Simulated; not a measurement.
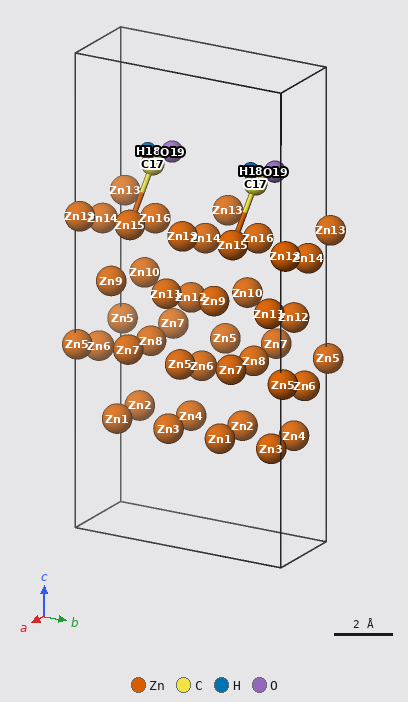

Fig. 1: The input geometry (ball-and-stick view of the 1 × 2 repeat of the cell, with the vacuum cut short, seen slightly off an axis; atoms are numbered from 1 in the order of the input). An atom can appear more than once, as a periodic image.

# Run report: Zn₁₆HCO, molecular dynamics (part 1 of 3)

Zn₁₆HCO (slab, 19 atoms in the cell), computed with DFT PBE-D3(BJ), scalar-relativistic, plane waves, PAW, no spin polarisation.

The input holds or restrains some coordinates. It belongs to a series of runs on one base structure; here: dynamics from the last frame of the run before. Figures and captions count atoms from 1; the log counts them from 0 in places.

### The input
```yaml
crystal:
  lattice:
    - [5.32, 0.0, 0.0]
    - [2.66, 4.607255, 0.0]
    - [0.0, 0.0, 19.40544]
  atoms:
    - { symbol: Zn, position: [-0.1666667, 0.3333333, 0.0515319] }
    - { symbol: Zn, position: [0.3333333, 0.3333333, 0.0515319] }
    - { symbol: Zn, position: [-0.1666667, 0.8333333, 0.0515319] }
    - { symbol: Zn, position: [0.3333333, 0.8333333, 0.0515319] }
    - { symbol: Zn, position: [-0.04746701, -0.00167693, 0.18128104] }
    - { symbol: Zn, position: [0.48391427, 0.00393141, 0.15660292] }
    - { symbol: Zn, position: [-0.05183985, 0.49118196, 0.18965004] }
    - { symbol: Zn, position: [0.44388769, 0.49172538, 0.18166426] }
    - { symbol: Zn, position: [-0.10274797, 0.30363081, 0.30633464] }
    - { symbol: Zn, position: [0.35094607, 0.3890309, 0.29894749] }
    - { symbol: Zn, position: [-0.11507325, 0.83587316, 0.30195597] }
    - { symbol: Zn, position: [0.40608171, 0.86600121, 0.27339568] }
    - { symbol: Zn, position: [-0.02508982, 0.03267122, 0.41891448] }
    - { symbol: Zn, position: [0.46221478, 0.02943953, 0.39095281] }
    - { symbol: Zn, position: [-0.00073024, 0.53045883, 0.42248433] }
    - { symbol: Zn, position: [0.48415373, 0.55113498, 0.41104583] }
    - { symbol: C, position: [-0.21584754, 0.65775528, 0.52960716] }
    - { symbol: H, position: [-0.04579349, 0.68485369, 0.56277222] }
    - { symbol: O, position: [-0.46415794, 0.73748395, 0.54282018] }
basis:
  ecutwfc: 420.0
kpoints:
  mp_grid: { grid: [4, 4, 1] }
hamiltonian:
  xc: pbe
  dispersion: d3bj
scf:
  occupations: { method: fermi_dirac, width: 0.15 }
  lower_state_search: "off"
md:
  timestep: 0.5
  n_steps: 240
  ensemble: nve
  temperature: 1800.0
  initial_velocities: maxwell_boltzmann
  seed: 712374
  constraints: [{ sites: [0, 1, 2, 3] }]
```

Launch command:
```bash
dft run input.yaml --threads 4 --pin off --max-ram 10240MiB --backend cpu --events-out ev --progress --plain --runs-dir out
```

### What the program printed
```
Warning: md: disabling space-group detection — thermal motion breaks the input geometry's symmetry, so no spatial operation reduces the k-mesh or symmetrises the density; time reversal is kept, so that k and −k are solved as one point where they differ and the mesh holds both, and exact exchange and, on two spinor components, a DFT+U term hold to it where the run has them: on two components no moment then forms, and a state that bears one, which a typed moment (crystal.atoms[].spin; refused beside efield: under a hybrid functional) reaches, can lie lower, under hf by electronvolts; crystal.symmetry.detect: false (a key that needs symmetry detection or time reversal refuses this as the deck is read) with time_reversal: false beside it drops time reversal too
band count auto-derived: 125 (N_el = 203.0; filled up to band 102; 122 by the electrons, moments and atoms)
Engine: dft, x86_64-unknown-linux-gnu
Pseudopotentials: kind: paw
Pseudopotential: Zn, paw, valence charge 12, recommended cutoff 420 eV (normal), Zn.paw
Pseudopotential: C, paw, valence charge 4, recommended cutoff 420 eV (normal), C.paw
Pseudopotential: H, paw, valence charge 1, recommended cutoff 420 eV (normal), H.paw
Pseudopotential: O, paw, valence charge 6, recommended cutoff 420 eV (normal), O.paw
Functional definition: PBE
  parameter kappa = 0.804
  parameter beta = 0.06672455060314922
  exchange = pbe_x(kappa = kappa, mu = beta*pi^2/3)
  correlation = pbe_c(beta = beta)
Crystal: 19 atoms, lattice volume = 475.639 Å³
Basis set: ecut = 420 eV, 9251 PW (Γ), exchange–correlation on 72×72×270 points (8 copies of the dense FFT grid, shifted against one another)
Bands: 125, of which v1, the nominal top of the filled ones, is band 102 counted from 1 (101 counted from 0)
Symmetry: 1 space group operations
k-points: 10 of 16 (time reversal used)
Non-local potential: Zn, projectors of the file, l = 0: 2, l = 1: 2, l = 2: 3, l = 3: 1
Non-local potential: C, projectors of the file, l = 0: 2, l = 1: 2, l = 2: 1
Non-local potential: H, projectors of the file, l = 0: 2, l = 1: 1
Non-local potential: O, projectors of the file, l = 0: 2, l = 1: 2, l = 2: 1
PAW form: soft (Blöchl's): semilocal exchange-correlation on the pseudo side does not see the compensation charge
PAW one-centre angular grid: Zn, 590 points (default); XC on 64 Gauss nodes
PAW one-centre angular grid: C, 110 points (default); XC on 64 Gauss nodes
PAW one-centre angular grid: H, 110 points (default); XC on 64 Gauss nodes
PAW one-centre angular grid: O, 110 points (default); XC on 64 Gauss nodes
Initial density: superposition of atomic densities (neutral atoms: chi_scale 0, normalization atom), corrected by the library's trained network
Initial wavefunctions: pseudopotential atomic-orbital guess
Functional: x = pbe(κ = 0.804, μ = 0.2195149727645171), c = pbe(β = 0.06672455060314922)
SCF iter   1: F=—  HF=-53939.806449 eV  |F-HF|=—  |Δ(HF+E_count)|=         —  Δρ=4.18e-3  dr2=1.95e0  ethr=1.77e-3  ⟨swp⟩=12.7  Hψ=7435  notcnv=0  defer=17
preconditioner: auto → LDOS  [metal: Δε(μ)=0.051 eV  Ē_g=10.721 eV  σ=0.150 eV  W_gap=0.08  n_scr=86 (ndim 8)  ℏωp=24.3 eV  f_vac=0.415  D(μ)=5.80/eV (n_scr^D=26)  β→1.0]
SCF iter   2: F=—  HF=-53939.726063 eV  |F-HF|=—  |Δ(HF+E_count)|=   8.04e-2  Δρ=2.86e-3  dr2=9.51e-2  ethr=9.60e-4  ⟨swp⟩=2.0  Hψ=1578  notcnv=0  defer=48
SCF iter   3: F=—  HF=-53939.717393 eV  |F-HF|=—  |Δ(HF+E_count)|=   8.67e-3  Δρ=2.10e-3  dr2=2.84e-2  ethr=4.69e-5  ⟨swp⟩=2.0  Hψ=2379  notcnv=0  defer=48
SCF iter   4: F=—  HF=-53939.710798 eV  |F-HF|=—  |Δ(HF+E_count)|=   6.59e-3  Δρ=6.64e-4  dr2=3.27e-3  ethr=1.40e-5  ⟨swp⟩=2.0  Hψ=2173  notcnv=0  defer=48
SCF iter   5: F=—  HF=-53939.710081 eV  |F-HF|=—  |Δ(HF+E_count)|=   7.17e-4  Δρ=1.27e-4  dr2=1.52e-4  ethr=1.61e-6  ⟨swp⟩=2.3  Hψ=2513  notcnv=0  defer=47
SCF iter   6: F=—  HF=-53939.710098 eV  |F-HF|=—  |Δ(HF+E_count)|=   1.67e-5  Δρ=6.19e-5  dr2=2.21e-5  ethr=7.47e-8  ⟨swp⟩=2.3  Hψ=2351  notcnv=0  defer=46
SCF iter   7: F=—  HF=-53939.710079 eV  |F-HF|=—  |Δ(HF+E_count)|=   1.93e-5  Δρ=3.13e-5  dr2=4.19e-6  ethr=1.09e-8  ⟨swp⟩=2.0  Hψ=2129  notcnv=0  defer=46
SCF iter   8: F=—  HF=-53939.710216 eV  |F-HF|=—  |Δ(HF+E_count)|=   1.37e-4  Δρ=1.32e-5  dr2=8.16e-7  ethr=2.07e-9  ⟨swp⟩=2.0  Hψ=2214  notcnv=0  defer=46
SCF iter   9: F=—  HF=-53939.710216 eV  |F-HF|=—  |Δ(HF+E_count)|=   2.43e-7  Δρ=5.62e-6  dr2=1.77e-7  ethr=4.02e-10  ⟨swp⟩=2.0  Hψ=2205  notcnv=0  defer=46
SCF iter  10: F=—  HF=-53939.710216 eV  |F-HF|=—  |Δ(HF+E_count)|=  1.75e-10  Δρ=3.34e-6  dr2=4.98e-8  ethr=8.72e-11  ⟨swp⟩=2.0  Hψ=2229  notcnv=0  defer=46
SCF iter  11: F=-53939.710216 eV  HF=-53939.710216 eV  |F-HF|=3.47e-9  |Δ(HF+E_count)|=  3.93e-10  Δρ=1.25e-6  dr2=8.98e-9  ethr=9.36e-12  ⟨swp⟩=5.2  Hψ=5298  notcnv=0
SCF 1 converged in 11 iterations: F = -53939.710216 eV  dr2 = 8.98e-9
  greatest PAW one-centre occupation: 0.983 electrons in one spin orbital (limit 2), on the Zn atom at site 12 (counted from 0), in its partial waves of l = 2
md step     0: t =     0.00 fs  T =  1800.0 K  F+E_penalty+E_count = -53939.71021606 eV  E_kin = 3.490020 eV  conserved = -53936.22019609 eV  (11 SCF iters)
Initial density: handed on by an earlier stage of this run
Initial wavefunctions: those handed on with the density
iter 1 solved again at ethr=4.31e-6 eV; its pass at ethr=3.10e-3 eV (dr2=8.76e-3 eV) is discarded
SCF iter   1: F=—  HF=-53939.677963 eV  |F-HF|=—  |Δ(HF+E_count)|=         —  Δρ=1.63e-3  dr2=8.99e-3  ethr=4.31e-6  ⟨swp⟩=2.5  Hψ=6174  notcnv=0
preconditioner: auto → LDOS  [metal: Δε(μ)=0.023 eV  Ē_g=10.675 eV  σ=0.150 eV  W_gap=0.04  n_scr=86 (ndim 8)  ℏωp=24.3 eV  f_vac=0.415  D(μ)=6.44/eV (n_scr^D=38)  β→1.0]
SCF iter   2: F=—  HF=-53939.676966 eV  |F-HF|=—  |Δ(HF+E_count)|=   9.98e-4  Δρ=6.43e-4  dr2=2.42e-3  ethr=4.31e-6  ⟨swp⟩=3.0  Hψ=2284  notcnv=0
SCF iter   3: F=—  HF=-53939.676489 eV  |F-HF|=—  |Δ(HF+E_count)|=   4.77e-4  Δρ=2.55e-4  dr2=2.78e-4  ethr=1.19e-6  ⟨swp⟩=2.3  Hψ=2276  notcnv=0
SCF iter   4: F=—  HF=-53939.676437 eV  |F-HF|=—  |Δ(HF+E_count)|=   5.18e-5  Δρ=1.16e-4  dr2=4.89e-5  ethr=1.37e-7  ⟨swp⟩=2.0  Hψ=2268  notcnv=0
SCF iter   5: F=—  HF=-53939.676397 eV  |F-HF|=—  |Δ(HF+E_count)|=   3.96e-5  Δρ=7.08e-5  dr2=2.03e-5  ethr=2.41e-8  ⟨swp⟩=2.0  Hψ=2268  notcnv=0
SCF iter   6: F=—  HF=-53939.676395 eV  |F-HF|=—  |Δ(HF+E_count)|=   2.28e-6  Δρ=3.58e-5  dr2=6.31e-6  ethr=9.99e-9  ⟨swp⟩=2.0  Hψ=2255  notcnv=0
SCF iter   7: F=—  HF=-53939.676535 eV  |F-HF|=—  |Δ(HF+E_count)|=   1.40e-4  Δρ=1.91e-5  dr2=1.46e-6  ethr=3.11e-9  ⟨swp⟩=2.0  Hψ=2268  notcnv=0
SCF iter   8: F=—  HF=-53939.676535 eV  |F-HF|=—  |Δ(HF+E_count)|=   4.62e-7  Δρ=5.00e-6  dr2=1.08e-7  ethr=7.21e-10  ⟨swp⟩=2.0  Hψ=2276  notcnv=0
SCF iter   9: F=-53939.676535 eV  HF=-53939.676535 eV  |F-HF|=7.05e-9  |Δ(HF+E_count)|=   9.34e-9  Δρ=1.60e-6  dr2=1.03e-8  ethr=9.36e-12  ⟨swp⟩=4.0  Hψ=6222  notcnv=0
SCF 2 converged in 9 iterations: F = -53939.676535 eV  dr2 = 1.03e-8
[...]
md step     1: t =     0.50 fs  T =  1783.0 K  F+E_penalty+E_count = -53939.67653471 eV  E_kin = 3.457072 eV  conserved = -53936.21946258 eV  (9 SCF iters, 3 dispersion substeps)
[... from here on the SCF iterations and repeated set-up lines of each step are left out, up to the last step ...]
md step     2: t =     1.00 fs  T =  1762.3 K  F+E_penalty+E_count = -53939.63591797 eV  E_kin = 3.416999 eV  conserved = -53936.21891869 eV  (9 SCF iters, 3 dispersion substeps)
md step     3: t =     1.50 fs  T =  1742.2 K  F+E_penalty+E_count = -53939.59646327 eV  E_kin = 3.377903 eV  conserved = -53936.21856014 eV  (9 SCF iters, 3 dispersion substeps)
md step     4: t =     2.00 fs  T =  1725.4 K  F+E_penalty+E_count = -53939.56364040 eV  E_kin = 3.345295 eV  conserved = -53936.21834543 eV  (9 SCF iters, 3 dispersion substeps)
md step     5: t =     2.50 fs  T =  1713.6 K  F+E_penalty+E_count = -53939.54076028 eV  E_kin = 3.322529 eV  conserved = -53936.21823163 eV  (4 SCF iters, 3 dispersion substeps)
md step     6: t =     3.00 fs  T =  1707.9 K  F+E_penalty+E_count = -53939.52958327 eV  E_kin = 3.311397 eV  conserved = -53936.21818639 eV  (5 SCF iters, 3 dispersion substeps)
md step     7: t =     3.50 fs  T =  1708.5 K  F+E_penalty+E_count = -53939.53081238 eV  E_kin = 3.312619 eV  conserved = -53936.21819311 eV  (3 SCF iters, 3 dispersion substeps)
md step     8: t =     4.00 fs  T =  1715.5 K  F+E_penalty+E_count = -53939.54435102 eV  E_kin = 3.326097 eV  conserved = -53936.21825425 eV  (3 SCF iters, 3 dispersion substeps)
md step     9: t =     4.50 fs  T =  1728.2 K  F+E_penalty+E_count = -53939.56929009 eV  E_kin = 3.350904 eV  conserved = -53936.21838637 eV  (4 SCF iters, 3 dispersion substeps)
md step    10: t =     5.00 fs  T =  1745.8 K  F+E_penalty+E_count = -53939.60364375 eV  E_kin = 3.385026 eV  conserved = -53936.21861730 eV  (8 SCF iters, 3 dispersion substeps)
md step    11: t =     5.50 fs  T =  1766.4 K  F+E_penalty+E_count = -53939.64389650 eV  E_kin = 3.424914 eV  conserved = -53936.21898228 eV  (5 SCF iters, 3 dispersion substeps)
md step    12: t =     6.00 fs  T =  1787.1 K  F+E_penalty+E_count = -53939.68450701 eV  E_kin = 3.464999 eV  conserved = -53936.21950800 eV  (4 SCF iters, 3 dispersion substeps)
md step    13: t =     6.50 fs  T =  1803.8 K  F+E_penalty+E_count = -53939.71762036 eV  E_kin = 3.497436 eV  conserved = -53936.22018447 eV  (4 SCF iters, 3 dispersion substeps)
md step    14: t =     7.00 fs  T =  1811.6 K  F+E_penalty+E_count = -53939.73341774 eV  E_kin = 3.512499 eV  conserved = -53936.22091841 eV  (4 SCF iters, 3 dispersion substeps)
md step    15: t =     7.50 fs  T =  1805.3 K  F+E_penalty+E_count = -53939.72177790 eV  E_kin = 3.500301 eV  conserved = -53936.22147688 eV  (4 SCF iters, 3 dispersion substeps)
md step    16: t =     8.00 fs  T =  1781.7 K  F+E_penalty+E_count = -53939.67594508 eV  E_kin = 3.454456 eV  conserved = -53936.22148882 eV  (4 SCF iters, 3 dispersion substeps)
md step    17: t =     8.50 fs  T =  1741.9 K  F+E_penalty+E_count = -53939.59797789 eV  E_kin = 3.377363 eV  conserved = -53936.22061531 eV  (5 SCF iters, 3 dispersion substeps)
md step    18: t =     9.00 fs  T =  1693.9 K  F+E_penalty+E_count = -53939.50326778 eV  E_kin = 3.284343 eV  conserved = -53936.21892511 eV  (4 SCF iters, 3 dispersion substeps)
md step    19: t =     9.50 fs  T =  1651.2 K  F+E_penalty+E_count = -53939.41870992 eV  E_kin = 3.201527 eV  conserved = -53936.21718251 eV  (4 SCF iters, 3 dispersion substeps)
md step    20: t =    10.00 fs  T =  1627.0 K  F+E_penalty+E_count = -53939.37099743 eV  E_kin = 3.154522 eV  conserved = -53936.21647566 eV  (7 SCF iters, 3 dispersion substeps)
md step    21: t =    10.50 fs  T =  1626.5 K  F+E_penalty+E_count = -53939.37086388 eV  E_kin = 3.153615 eV  conserved = -53936.21724908 eV  (4 SCF iters, 3 dispersion substeps)
md step    22: t =    11.00 fs  T =  1644.2 K  F+E_penalty+E_count = -53939.40670676 eV  E_kin = 3.187848 eV  conserved = -53936.21885862 eV  (5 SCF iters, 3 dispersion substeps)
md step    23: t =    11.50 fs  T =  1667.6 K  F+E_penalty+E_count = -53939.45363070 eV  E_kin = 3.233375 eV  conserved = -53936.22025610 eV  (5 SCF iters, 3 dispersion substeps)
md step    24: t =    12.00 fs  T =  1685.4 K  F+E_penalty+E_count = -53939.48875623 eV  E_kin = 3.267894 eV  conserved = -53936.22086240 eV  (4 SCF iters, 3 dispersion substeps)
md step    25: t =    12.50 fs  T =  1691.5 K  F+E_penalty+E_count = -53939.50044393 eV  E_kin = 3.279715 eV  conserved = -53936.22072879 eV  (4 SCF iters, 3 dispersion substeps)
md step    26: t =    13.00 fs  T =  1685.6 K  F+E_penalty+E_count = -53939.48837958 eV  E_kin = 3.268183 eV  conserved = -53936.22019661 eV  (4 SCF iters, 3 dispersion substeps)
md step    27: t =    13.50 fs  T =  1670.7 K  F+E_penalty+E_count = -53939.45896812 eV  E_kin = 3.239391 eV  conserved = -53936.21957738 eV  (4 SCF iters, 3 dispersion substeps)
md step    28: t =    14.00 fs  T =  1651.3 K  F+E_penalty+E_count = -53939.42068972 eV  E_kin = 3.201647 eV  conserved = -53936.21904286 eV  (4 SCF iters, 3 dispersion substeps)
md step    29: t =    14.50 fs  T =  1631.1 K  F+E_penalty+E_count = -53939.38127060 eV  E_kin = 3.162620 eV  conserved = -53936.21865078 eV  (4 SCF iters, 3 dispersion substeps)
md step    30: t =    15.00 fs  T =  1613.4 K  F+E_penalty+E_count = -53939.34655265 eV  E_kin = 3.128155 eV  conserved = -53936.21839718 eV  (8 SCF iters, 3 dispersion substeps)
md step    31: t =    15.50 fs  T =  1599.9 K  F+E_penalty+E_count = -53939.32037380 eV  E_kin = 3.102118 eV  conserved = -53936.21825535 eV  (4 SCF iters, 3 dispersion substeps)
md step    32: t =    16.00 fs  T =  1592.0 K  F+E_penalty+E_count = -53939.30488497 eV  E_kin = 3.086688 eV  conserved = -53936.21819719 eV  (4 SCF iters, 3 dispersion substeps)
```

Cost: the PBE-D3(BJ) dynamics run behind this (19 atoms in its input) took 27 min of wall time on 4 threads of Intel Xeon Platinum 8488C (Sapphire Rapids), with a peak memory of 2 GiB. The host was shared, so the time is rough. The program was a development build.
